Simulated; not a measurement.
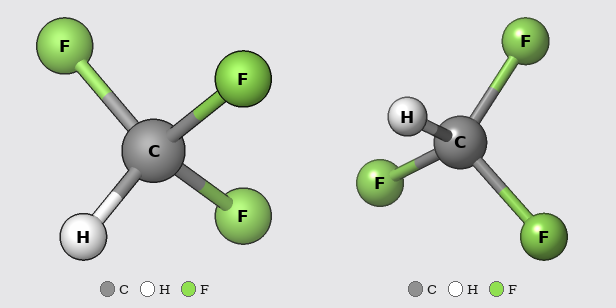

The picture comes from a calculation with the program.

Two views of one molecule.

Geometry: a fixed input geometry, not necessarily a minimum.

Describe the molecule.

The molecule is CHF3. Its SMILES string is `FC(F)F`. Among its groups: C–F bond. Coordination: 1 C tetrahedral.
